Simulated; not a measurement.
# H6PtC2: a trial structure relaxed

The task: take a trial cell of H6PtC2 to zero force and stress.

Method: DFT PBE, scalar-relativistic, plane waves, PAW.

### 1 Starting point

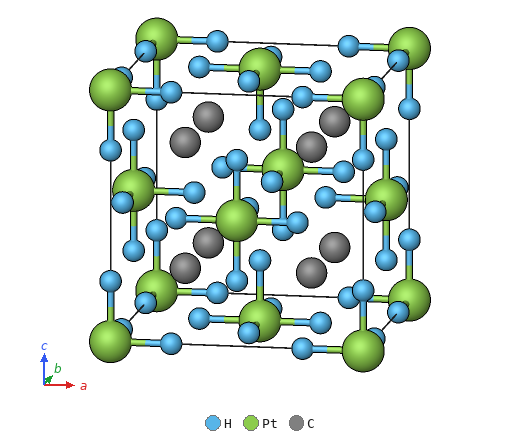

Start, viewed slightly off an axis; hydrogen blue, platinum green, carbon grey. Atoms on the faces are drawn again on the opposite ones. The cell drawn here is the conventional one.

Structure file:

```
CELL_PARAMETERS angstrom
0.00000 3.41796 3.41796
3.41796 0.00000 3.41796
3.41796 3.41796 0.00000
ATOMIC_POSITIONS crystal
H 0.76030 0.23970 0.23970
H 0.23970 0.76030 0.23970
H 0.23970 0.76030 0.76030
H 0.76030 0.23970 0.76030
H 0.23970 0.23970 0.76030
H 0.76030 0.76030 0.23970
Pt 0.00000 0.00000 0.00000
C 0.25000 0.25000 0.25000
C 0.75000 0.75000 0.75000
```

The cell is invented: species swapped into a database cell of Rb2SbCl6 (Fm-3m, No. 225), with C on the Rb sites, Pt on the Sb sites and H on the Cl sites. Its size is a rough estimate.

### 2 Probe: one point on a coarse mesh

input.yaml

```yaml
crystal:
  lattice:
    - [0.0, 3.41795972, 3.41795972]
    - [3.41795972, 0.0, 3.41795972]
    - [3.41795972, 3.41795972, 0.0]
  atoms:
    - { symbol: H, position: [0.7603, 0.2397, 0.2397] }
    - { symbol: H, position: [0.2397, 0.7603, 0.2397] }
    - { symbol: H, position: [0.2397, 0.7603, 0.7603] }
    - { symbol: H, position: [0.7603, 0.2397, 0.7603] }
    - { symbol: H, position: [0.2397, 0.2397, 0.7603] }
    - { symbol: H, position: [0.7603, 0.7603, 0.2397] }
    - { symbol: Pt, position: [0.0, 0.0, 0.0] }
    - { symbol: C, position: [0.25, 0.25, 0.25] }
    - { symbol: C, position: [0.75, 0.75, 0.75] }
basis:
  ecutwfc: 420
kpoints:
  mp_grid: { grid: [4, 4, 4] }
hamiltonian:
  xc: pbe
scf:
  occupations: { method: gaussian, width: 0.1 }
  lower_state_search: "off"
output:
  forces: true
  stress: true
  eigenvalues: true
```

Command:

```bash
$ dft run input.yaml --threads 1 --pin off --max-ram 2560MiB --backend cpu --events-out ev --progress --plain --runs-dir out
```

Standard output, shortened:

```text
[...]
SCF converged after 7 iterations
Free energy (F): -13104.165747 eV
[...]
E sigma→0 (E₀):  -13104.144810 eV
Entropy (-TS):   -0.041874 eV (-4.653 meV/atom)
Fermi energy:    5.153477 eV
[...]
--- Forces (eV/Å), atoms counted from 1 ---
  atom   1  H      0.61591060     0.00000000     0.00000000
  atom   2  H     -0.00000000     0.61591060     0.00000000
  atom   3  H     -0.61591060    -0.00000000     0.00000000
  atom   4  H      0.00000000    -0.61591060     0.00000000
  atom   5  H     -0.00000000     0.00000000     0.61591060
  atom   6  H      0.00000000     0.00000000    -0.61591060
  atom   7  Pt    -0.00000000    -0.00000000    -0.00000000
  atom   8  C      0.00000000    -0.00000000    -0.00000000
[...]
--- Stress (GPa, compression-positive) ---
       -4.026163       0.000000       0.000000
       -0.000000      -4.026163       0.000000
       -0.000000      -0.000000      -4.026163
  P = ⅓ Tr σ = -4.0262 GPa (-40.262 kbar)
--- Band table (eV; the first three rows and the last of 8) ---
  k-point 0: bands = ["-94.5030", "-48.7201", "-48.7201", "-48.7201", "-6.6685", "-3.5282", "-1.8123", "-1.8123", "0.5211", "0.5211", "0.5211", "0.6661", "2.6567", "2.6567", "2.6567", "4.7528", "4.7528", "4.7528", "4.8766", "4.8766", "4.8766", "10.2134", "10.7765", "10.7765", "16.7560"]
[...]
```

It took 1.6 s on 1 thread of Intel Xeon at 2.70GHz, shared host; peak memory 0.35 GiB.

From the probe: pressure -4.0 GPa, largest force 0.62 eV/Å, gap on this mesh none (metal). A cheap, loose relaxation comes first.

### 3 Coarse relaxation

Changes to input.yaml since step 2:

```diff
@@ -28 +28,6 @@
   eigenvalues: true
+relax:
+  adjacent_minimum: "off"
+  f_tol: 0.04
+  max_steps: 70
+  cell: { stress_tol: 0.4 }
```

Command:

```bash
$ dft run input.yaml --threads 1 --pin off --max-ram 2560MiB --backend cpu --events-out ev --progress --plain --runs-dir out
```

Standard output:

```text
Warning: RAYON_NUM_THREADS=1 ignored (pool sized by the plan → 1); use --threads N
Engine: dft, x86_64-unknown-linux-gnu
Pseudopotentials: kind: paw
Pseudopotential: H, paw, valence charge 1, recommended cutoff 420 eV (normal), H.paw
Pseudopotential: Pt, paw, valence charge 18, recommended cutoff 420 eV (normal), Pt.paw
Pseudopotential: C, paw, valence charge 4, recommended cutoff 420 eV (normal), C.paw
Functional definition: PBE
  parameter kappa = 0.804
  parameter beta = 0.06672455060314922
  exchange = pbe_x(kappa = kappa, mu = beta*pi^2/3)
  correlation = pbe_c(beta = beta)
Crystal: 9 atoms, lattice volume = 79.860 Å³
Basis set: ecut = 420 eV, 1471 PW (Γ), exchange–correlation on 72×72×72 points (8 copies of the dense FFT grid, shifted against one another)
Bands: 25, of which v1, the nominal top of the filled ones, is band 16 counted from 1 (15 counted from 0)
Symmetry: 48 space group operations
Space group: Fm-3m (ITA 225), of the structure as read, at distance tolerance 4.3e-5 Å
k-points: 8 of 64
Non-local potential: H, projectors of the file, l = 0: 2, l = 1: 1
Non-local potential: Pt, projectors of the file, l = 0: 3, l = 1: 2, l = 2: 2, l = 3: 1
Non-local potential: C, projectors of the file, l = 0: 2, l = 1: 2, l = 2: 1
PAW form: soft (Blöchl's): semilocal exchange-correlation on the pseudo side does not see the compensation charge
PAW one-centre angular grid: H, 110 points (default); XC on 64 Gauss nodes
PAW one-centre angular grid: Pt, 590 points (default); XC on 64 Gauss nodes
PAW one-centre angular grid: C, 110 points (default); XC on 64 Gauss nodes
Initial density: superposition of atomic densities (neutral atoms: chi_scale 0, normalization atom), corrected by the library's trained network
Initial wavefunctions: pseudopotential atomic-orbital guess
Functional: x = pbe(κ = 0.804, μ = 0.2195149727645171), c = pbe(β = 0.06672455060314922)
SCF iter   1: F=—  HF=-13104.184201 eV  |F-HF|=—  |Δ(HF+E_count)|=         —  Δρ=9.06e-3  dr2=1.35e-1  ethr=1.77e-3  ⟨swp⟩=5.9  Hψ=867  notcnv=0
preconditioner: auto → Kerker (q_TF=auto, 2.343 Å⁻¹)  [metal: Δε(μ)=0.095 eV  Ē_g=8.909 eV  σ=0.100 eV  W_gap=0.47  n_scr=14 (ndim 8)  ℏωp=20.4 eV  f_vac=0.004  D(μ)=7.90/eV (n_scr^D=112)]
SCF iter   2: F=—  HF=-13104.170255 eV  |F-HF|=—  |Δ(HF+E_count)|=   1.39e-2  Δρ=4.69e-3  dr2=3.74e-2  ethr=4.21e-4  ⟨swp⟩=1.0  Hψ=264  notcnv=0
SCF iter   3: F=—  HF=-13104.165457 eV  |F-HF|=—  |Δ(HF+E_count)|=   4.80e-3  Δρ=8.89e-4  dr2=6.84e-4  ethr=1.17e-4  ⟨swp⟩=1.4  Hψ=204  notcnv=0
SCF iter   4: F=—  HF=-13104.165687 eV  |F-HF|=—  |Δ(HF+E_count)|=   2.29e-4  Δρ=2.40e-4  dr2=7.55e-5  ethr=2.14e-6  ⟨swp⟩=2.5  Hψ=298  notcnv=0
SCF iter   5: F=—  HF=-13104.165740 eV  |F-HF|=—  |Δ(HF+E_count)|=   5.30e-5  Δρ=7.44e-5  dr2=1.09e-5  ethr=2.36e-7  ⟨swp⟩=2.1  Hψ=272  notcnv=0
SCF iter   6: F=—  HF=-13104.165746 eV  |F-HF|=—  |Δ(HF+E_count)|=   6.52e-6  Δρ=2.68e-5  dr2=1.16e-6  ethr=3.41e-8  ⟨swp⟩=2.1  Hψ=268  notcnv=0
SCF iter   7: F=-13104.165747 eV  HF=-13104.165747 eV  |F-HF|=6.58e-9  |Δ(HF+E_count)|=   1.10e-6  Δρ=8.29e-6  dr2=6.77e-8  ethr=3.13e-10  ⟨swp⟩=6.8  Hψ=856  notcnv=0
SCF 1 converged in 7 iterations: F = -13104.165747 eV  dr2 = 6.77e-8
relax step   1: F+E_penalty+E_count = -13104.16574717 eV  Δ(F+E_penalty+E_count) = +0.000e0 eV  max|allowed force component| = 6.159e-1 eV/Å  Δτ_max = 0.0000 Å  P = -4.026 GPa  Ω = 79.860 Å³  (7 SCF iters, dr2 threshold 1.00e-7 eV, accepted)
Crystal: 9 atoms, lattice volume = 68.911 Å³
Basis set: ecut = 420 eV, 1363 PW (Γ), exchange–correlation on 72×72×72 points (8 copies of the dense FFT grid, shifted against one another)
Initial density: handed on by an earlier stage of this run
Initial wavefunctions: those handed on with the density
iter 1 solved again at ethr=2.63e-3 eV; its pass at ethr=3.10e-3 eV (dr2=8.43e-1 eV) is discarded
SCF iter   1: F=—  HF=-13104.887879 eV  |F-HF|=—  |Δ(HF+E_count)|=         —  Δρ=2.52e-2  dr2=8.50e-1  ethr=2.63e-3  ⟨swp⟩=1.0  Hψ=1044  notcnv=0
preconditioner: auto → Kerker (q_TF=auto, 2.401 Å⁻¹)  [metal: Δε(μ)=0.024 eV  Ē_g=9.199 eV  σ=0.100 eV  W_gap=0.13  n_scr=14 (ndim 8)  ℏωp=21.9 eV  f_vac=0.000  D(μ)=9.55/eV (n_scr^D=136)]
SCF iter   2: F=—  HF=-13104.808647 eV  |F-HF|=—  |Δ(HF+E_count)|=   7.92e-2  Δρ=1.45e-2  dr2=2.87e-1  ethr=2.63e-3  ⟨swp⟩=1.0  Hψ=200  notcnv=0
SCF iter   3: F=—  HF=-13104.762425 eV  |F-HF|=—  |Δ(HF+E_count)|=   4.62e-2  Δρ=1.90e-3  dr2=5.23e-3  ethr=8.96e-4  ⟨swp⟩=2.0  Hψ=244  notcnv=0  defer=2
SCF iter   4: F=—  HF=-13104.761807 eV  |F-HF|=—  |Δ(HF+E_count)|=   6.18e-4  Δρ=5.49e-4  dr2=2.02e-4  ethr=1.63e-5  ⟨swp⟩=2.1  Hψ=290  notcnv=0  defer=2
SCF iter   5: F=—  HF=-13104.761800 eV  |F-HF|=—  |Δ(HF+E_count)|=   6.71e-6  Δρ=9.07e-5  dr2=8.78e-6  ethr=6.32e-7  ⟨swp⟩=2.0  Hψ=316  notcnv=0  defer=2
SCF iter   6: F=-13104.761800 eV  HF=-13104.761801 eV  |F-HF|=8.46e-8  |Δ(HF+E_count)|=   3.57e-7  Δρ=2.96e-5  dr2=7.69e-7  ethr=2.81e-9  ⟨swp⟩=7.5  Hψ=859  notcnv=0
SCF 2 converged in 6 iterations: F = -13104.761800 eV  dr2 = 7.69e-7
relax step   2: F+E_penalty+E_count = -13104.76180045 eV  Δ(F+E_penalty+E_count) = -5.961e-1 eV  max|allowed force component| = 4.282e-1 eV/Å  Δτ_max = 0.1089 Å  P = -3.024 GPa  Ω = 68.911 Å³  energy of the carried Pulay correction = +1.866e-2 eV  (6 SCF iters, dr2 threshold 9.00e-7 eV, accepted)
Crystal: 9 atoms, lattice volume = 58.914 Å³
Basis set: ecut = 420 eV, 1139 PW (Γ), exchange–correlation on 72×72×72 points (8 copies of the dense FFT grid, shifted against one another)
iter 1 solved again at ethr=3.09e-3 eV; its pass at ethr=3.10e-3 eV (dr2=9.88e-1 eV) is discarded
SCF iter   1: F=—  HF=-13105.274405 eV  |F-HF|=—  |Δ(HF+E_count)|=         —  Δρ=2.97e-2  dr2=9.93e-1  ethr=3.09e-3  ⟨swp⟩=1.0  Hψ=1076  notcnv=0
preconditioner: auto → Kerker (q_TF=auto, 2.464 Å⁻¹)  [metal: Δε(μ)=0.045 eV  Ē_g=9.861 eV  σ=0.100 eV  W_gap=0.25  n_scr=14 (ndim 8)  ℏωp=23.7 eV  f_vac=0.000  D(μ)=7.72/eV (n_scr^D=112)]
SCF iter   2: F=—  HF=-13105.181960 eV  |F-HF|=—  |Δ(HF+E_count)|=   9.24e-2  Δρ=1.67e-2  dr2=3.25e-1  ethr=3.09e-3  ⟨swp⟩=1.0  Hψ=200  notcnv=0
SCF iter   3: F=—  HF=-13105.129457 eV  |F-HF|=—  |Δ(HF+E_count)|=   5.25e-2  Δρ=2.30e-3  dr2=6.64e-3  ethr=1.02e-3  ⟨swp⟩=2.0  Hψ=256  notcnv=0  defer=2
SCF iter   4: F=—  HF=-13105.127924 eV  |F-HF|=—  |Δ(HF+E_count)|=   1.53e-3  Δρ=5.80e-4  dr2=1.97e-4  ethr=2.08e-5  ⟨swp⟩=1.6  Hψ=282  notcnv=0  defer=2
SCF iter   5: F=—  HF=-13105.127932 eV  |F-HF|=—  |Δ(HF+E_count)|=   7.82e-6  Δρ=1.09e-4  dr2=7.50e-6  ethr=6.14e-7  ⟨swp⟩=2.1  Hψ=273  notcnv=0  defer=2
SCF iter   6: F=-13105.127933 eV  HF=-13105.127933 eV  |F-HF|=5.55e-8  |Δ(HF+E_count)|=   8.92e-7  Δρ=2.82e-5  dr2=3.73e-7  ethr=2.81e-9  ⟨swp⟩=7.5  Hψ=894  notcnv=0
SCF 3 converged in 6 iterations: F = -13105.127933 eV  dr2 = 3.73e-7
relax step   3: F+E_penalty+E_count = -13105.12793319 eV  Δ(F+E_penalty+E_count) = -3.661e-1 eV  max|allowed force component| = 4.647e-1 eV/Å  Δτ_max = 0.1173 Å  P = +1.668 GPa  Ω = 58.914 Å³  energy of the carried Pulay correction = +3.828e-2 eV  (6 SCF iters, dr2 threshold 9.00e-7 eV, accepted)
[... 11 lines left out ...]
relax step   4: F+E_penalty+E_count = -13105.37759343 eV  Δ(F+E_penalty+E_count) = -2.497e-1 eV  max|allowed force component| = 3.755e-1 eV/Å  Δτ_max = 0.1529 Å  P = +2.111 GPa  Ω = 52.530 Å³  energy of the carried Pulay correction = +5.236e-2 eV  (6 SCF iters, dr2 threshold 9.00e-7 eV, accepted)
[... 11 lines left out ...]
relax step   5: F+E_penalty+E_count = -13105.47466107 eV  Δ(F+E_penalty+E_count) = -9.707e-2 eV  max|allowed force component| = 4.029e-1 eV/Å  Δτ_max = 0.1948 Å  P = -5.361 GPa  Ω = 50.866 Å³  energy of the carried Pulay correction = +5.626e-2 eV  (6 SCF iters, dr2 threshold 9.00e-7 eV, accepted)
[... 12 lines left out ...]
relax step   6: F+E_penalty+E_count = -13105.51246061 eV  Δ(F+E_penalty+E_count) = -3.780e-2 eV  max|allowed force component| = 6.962e-2 eV/Å  Δτ_max = 0.0471 Å  P = +7.747 GPa  Ω = 47.534 Å³  energy of the carried Pulay correction = +6.436e-2 eV  (6 SCF iters, dr2 threshold 9.00e-7 eV, accepted)
[... 12 lines left out ...]
relax step   7: F+E_penalty+E_count = -13105.36169203 eV  Δ(F+E_penalty+E_count) = +1.508e-1 eV  max|allowed force component| = 1.460e-1 eV/Å  Δτ_max = 0.1546 Å  P = -2.387 GPa  Ω = 54.439 Å³  energy of the carried Pulay correction = +4.801e-2 eV  (6 SCF iters, dr2 threshold 9.00e-7 eV, rejected (line search))
[... 11 lines left out ...]
relax step   8: F+E_penalty+E_count = -13105.55836003 eV  Δ(F+E_penalty+E_count) = -4.590e-2 eV  max|allowed force component| = 2.575e-2 eV/Å  Δτ_max = 0.0174 Å  P = +0.221 GPa  Ω = 49.876 Å³  energy of the carried Pulay correction = +5.862e-2 eV  (7 SCF iters, accepted)
Basis set: ecut = 420 eV, 941 PW (Γ), exchange–correlation on 60×60×60 points (8 copies of the dense FFT grid, shifted against one another)
Initial wavefunctions: pseudopotential atomic-orbital guess (no wavefunctions were taken with the density)
iter 1 solved again at ethr=1.74e-7 eV; its pass at ethr=3.10e-3 eV (dr2=5.57e-5 eV) is discarded
SCF iter   1: F=—  HF=-13105.537962 eV  |F-HF|=—  |Δ(HF+E_count)|=         —  Δρ=1.00e-3  dr2=6.28e-5  ethr=1.74e-7  ⟨swp⟩=3.0  Hψ=1286  notcnv=0
preconditioner: auto → none  [insulator: Δε(μ)=0.117 eV  Ē_g=10.615 eV  σ=0.100 eV  W_gap=0.56  n_scr=14 (ndim 8)  ℏωp=25.8 eV  f_vac=0.000  D(μ)=1.17/eV (n_scr^D=8)  ε∞_Penn≈6.9]
SCF iter   2: F=—  HF=-13105.538123 eV  |F-HF|=—  |Δ(HF+E_count)|=   1.61e-4  Δρ=4.96e-4  dr2=1.31e-5  ethr=1.74e-7  ⟨swp⟩=2.4  Hψ=334  notcnv=0
SCF iter   3: F=—  HF=-13105.538177 eV  |F-HF|=—  |Δ(HF+E_count)|=   5.33e-5  Δρ=4.27e-5  dr2=2.44e-7  ethr=4.09e-8  ⟨swp⟩=2.0  Hψ=297  notcnv=0
SCF iter   4: F=—  HF=-13105.538183 eV  |F-HF|=—  |Δ(HF+E_count)|=   6.23e-6  Δρ=5.63e-6  dr2=5.04e-9  ethr=7.63e-10  ⟨swp⟩=2.1  Hψ=300  notcnv=0
iter 5 did not close the SCF: its close was put off for the readings that it lacked (scf_convergence_deferred on its scf_iter line)
SCF iter   5: F=-13105.538183 eV  HF=-13105.538183 eV  |F-HF|=6.73e-11  |Δ(HF+E_count)|=   2.50e-9  Δρ=5.31e-7  dr2=1.09e-10  ethr=1.58e-11  ⟨swp⟩=2.9  Hψ=339  notcnv=0
SCF iter   6: F=-13105.538183 eV  HF=-13105.538183 eV  |F-HF|=7.28e-12  |Δ(HF+E_count)|=  1.09e-11  Δρ=6.57e-8  dr2=1.09e-12  ethr=1.00e-12  ⟨swp⟩=1.2  Hψ=434  notcnv=0
SCF 9 converged in 6 iterations: F = -13105.538183 eV  dr2 = 1.09e-12
relax step   9: F+E_penalty+E_count = -13105.53818275 eV  Δ(F+E_penalty+E_count) = +2.018e-2 eV  max|allowed force component| = 2.065e-2 eV/Å  Δτ_max = 0.0000 Å  P = -0.150 GPa  Ω = 49.876 Å³  stress off target by 1.50e-1 GPa  SCF on the basis re-selected at this cell (its energy is not comparable with the rows above)  (6 SCF iters)
basis re-selected at this cell: Δ(F+E_penalty+E_count) = +2.018e-2 eV, ΔP = -0.371 GPa vs the last step (what re-selecting the basis moved, of the pressure what is left beyond the Pulay correction that the steps carried, after the strain that the cell walked since its last selection, with what the two solves' SCF thresholds leave and, on support functions, any second-order correction that the steps lacked; it is no measure of the basis error at this ecutwfc). The dense FFT grid was sized anew with the basis: this SCF ran on 30×30×30 points, the steps before it on 36×36×36, so part of this shift can come from that change (see relax.cell in the input reference). This SCF's stress stands 1.50e-1 GPa from its target on what of the cell is left free (relax.cell.stress_tol is 4.00e-1 GPa) and its largest allowed force component is 2.07e-2 eV/Å (relax.f_tol is 4.00e-2 eV/Å): within both
SCF converged after 6 iterations
Free energy (F): -13105.538183 eV
Harris-Foulkes:  -13105.538183 eV  (|F-HF|=7.28e-12)
Internal energy: -13105.532362 eV  (E = F + TS)
E sigma→0 (E₀):  -13105.535272 eV
Entropy (-TS):   -0.005821 eV (-0.647 meV/atom)
Fermi energy:    11.603383 eV
--- Per-component energies (eV) ---
  E_band       = -303.616923
  E_kinetic    = 864.428818
  E_local      = -2436.010755  (includes V_loc(G=0)·N_el)
  E_nonlocal   = 263.029000
  E_hartree    = 893.665328
  E_xc         = -406.080455
  E_vxc        = -484.550594  (∫ρ·V_xc dr)
  E_paw        = -9649.502975  (= ΣΔE_a)
  E_vpaw       = -297.838203  (= ΣTr[D̂ρ^β])
  E_aug_tail   = -0.005806  (compensation charges beyond the density's cutoff)
  E_ewald      = -2635.055516
  E_smearing   = -0.005821  (= −TS)
  E_closure    = 0.000000  (closes the sum)
  Σ components = -13105.538183   (vs F -13105.538183, Δ=0.00e0)
--- Forces (eV/Å), atoms counted from 1 ---
  atom   1  H      0.02065348    -0.00000000    -0.00000000
  atom   2  H     -0.00000000     0.02065348     0.00000000
  atom   3  H     -0.02065348     0.00000000     0.00000000
  atom   4  H      0.00000000    -0.02065348    -0.00000000
  atom   5  H     -0.00000000    -0.00000000     0.02065348
  atom   6  H      0.00000000     0.00000000    -0.02065348
  atom   7  Pt    -0.00000000     0.00000000     0.00000000
  atom   8  C     -0.00000000    -0.00000000     0.00000000
  atom   9  C      0.00000000     0.00000000    -0.00000000
  max |Σ_I F_I| component: 7.43e-17 eV/Å
--- Stress (GPa, compression-positive) ---
       -0.150038      -0.000000      -0.000000
       -0.000000      -0.150038      -0.000000
       -0.000000      -0.000000      -0.150038
  P = ⅓ Tr σ = -0.1500 GPa (-1.500 kbar)
--- Band table (eV; the first three rows and the last of 8) ---
  k-point 0: bands = ["-88.6187", "-42.8097", "-42.8097", "-42.8097", "-4.1335", "3.2780", "5.0148", "5.0148", "5.0148", "5.3782", "5.3782", "7.2295", "8.2867", "8.2867", "8.2867", "11.2763", "11.2763", "11.2763", "12.3435", "12.3435", "12.3435", "15.6197", "18.2476", "18.2476", "25.9372"]
  k-point 1: bands = ["-88.6187", "-42.8113", "-42.8099", "-42.8099", "-3.3513", "1.5398", "4.4061", "4.4061", "4.7683", "5.6122", "5.6122", "7.2377", "7.4628", "9.3178", "9.3178", "10.5922", "10.5922", "12.4419", "13.1277", "13.1277", "13.1958", "17.5825", "17.5825", "18.1736", "23.7697"]
  k-point 2: bands = ["-88.6187", "-42.8130", "-42.8102", "-42.8102", "-1.3435", "-1.0411", "3.8571", "3.8571", "4.2628", "5.5502", "6.4807", "6.4807", "8.2962", "8.2962", "9.4365", "11.6875", "11.6875", "12.4504", "14.4625", "14.4625", "15.0599", "15.8245", "15.8245", "18.7656", "23.6792"]
  k-point 7: bands = ["-88.6187", "-42.8119", "-42.8119", "-42.8110", "-0.0384", "0.1433", "0.1433", "2.5040", "5.6124", "6.1948", "6.1948", "6.8725", "7.2631", "9.6418", "9.6418", "10.6918", "12.1133", "13.4737", "13.7307", "14.4486", "14.4486", "16.3185", "16.3636", "23.2832", "23.2832"]
--- Relaxed structure (8 steps of the walk, 7 accepted, 1 SCFs on fresh bases) ---
  F+E_penalty+E_count = -13105.53818275 eV   max|allowed force component| = 2.065e-2 eV/Å   (the final SCF, on the basis selected at the relaxed cell)
  cell:  # Å, volume = 49.8764 Å³
    - [-2.706918282188522e-34, 2.921605910939249, 2.9216059109392494]
    - [2.921605910939249, -4.2004971306470287e-33, 2.9216059109392494]
    - [2.921605910939249, 2.921605910939249, -1.0063359764968789e-33]
  atoms:
    - { symbol: H, position: [0.6857905786387355, 0.31420942136126445, 0.31420942136126445] }
    - { symbol: H, position: [0.31420942136126445, 0.6857905786387355, 0.31420942136126445] }
    - { symbol: H, position: [0.3142094213612646, 0.6857905786387353, 0.6857905786387353] }
    - { symbol: H, position: [0.6857905786387354, 0.3142094213612645, 0.6857905786387353] }
    - { symbol: H, position: [0.31420942136126445, 0.31420942136126445, 0.6857905786387355] }
    - { symbol: H, position: [0.6857905786387355, 0.6857905786387355, 0.3142094213612644] }
    - { symbol: Pt, position: [1.9173426064057303e-18, 3.7219003536111265e-18, -1.015063732803033e-18] }
    - { symbol: C, position: [0.24999999999999997, 0.24999999999999997, 0.24999999999999997] }
    - { symbol: C, position: [0.75, 0.75, 0.7500000000000002] }
```

Wall time 12 s (1 thread of Intel Xeon at 2.70GHz, shared host); peak memory 0.36 GiB.

The steps of the relaxation:

```
step  E - E(step 1) (eV/cell)  largest force component (eV/Å)  pressure (GPa)  volume (Å³)
   1                   0.0000                          0.6159           -4.03        79.86
   2                  -0.5961                          0.4282           -3.02        68.91
   3                  -0.9622                          0.4647            1.67        58.91
   4                  -1.2118                          0.3755            2.11        52.53
   5                  -1.3089                          0.4029           -5.36        50.87
   6                  -1.3467                          0.0696            7.75        47.53
   7                  -1.1959                          0.1460           -2.39        54.44
   8                  -1.3926                          0.0257            0.22        49.88
   9                  -1.3724                          0.0207           -0.15        49.88
```

Step 1 is the start. Step 9 repeats the geometry before it on a plane-wave basis chosen anew for that cell, so its energy need not be comparable with the rows above. Step 7 was tried and not accepted.

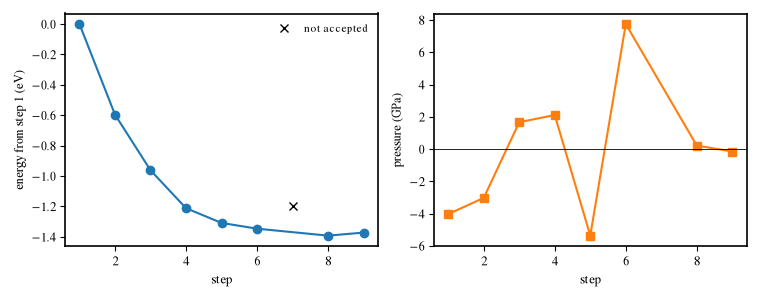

Energy and pressure along the relaxation.

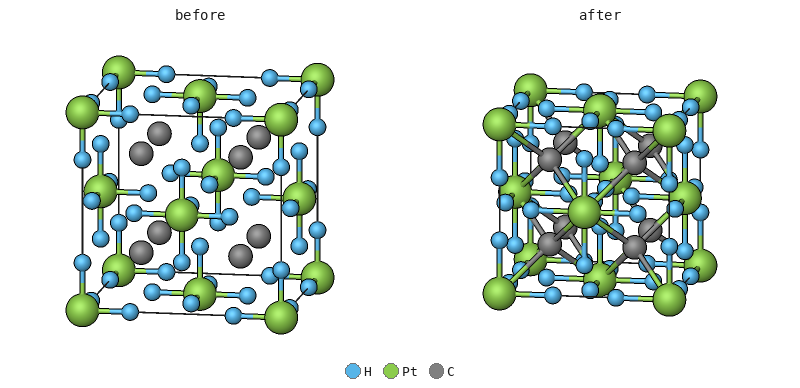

The structure before (left) and after (right) the relaxation, drawn at the same scale.

Lengths and angles in the start's conventional setting:

|  | before | after | change |
| --- | --- | --- | --- |
| a (Å) | 6.836 | 5.843 | -14.5 % |
| b (Å) | 6.836 | 5.843 | -14.5 % |
| c (Å) | 6.836 | 5.843 | -14.5 % |
| volume (Å³/atom) | 8.87 | 5.54 | -37.5 % |
| shortest distance (Å) | 1.639 | 1.535 | -6.3 % |
| space group (0.01 Å) | Fm-3m | Fm-3m | same |

Forces and stress were held to the start's 48 operations: a distortion of lower symmetry was not tested.

(Continued in part 2 of 2.)
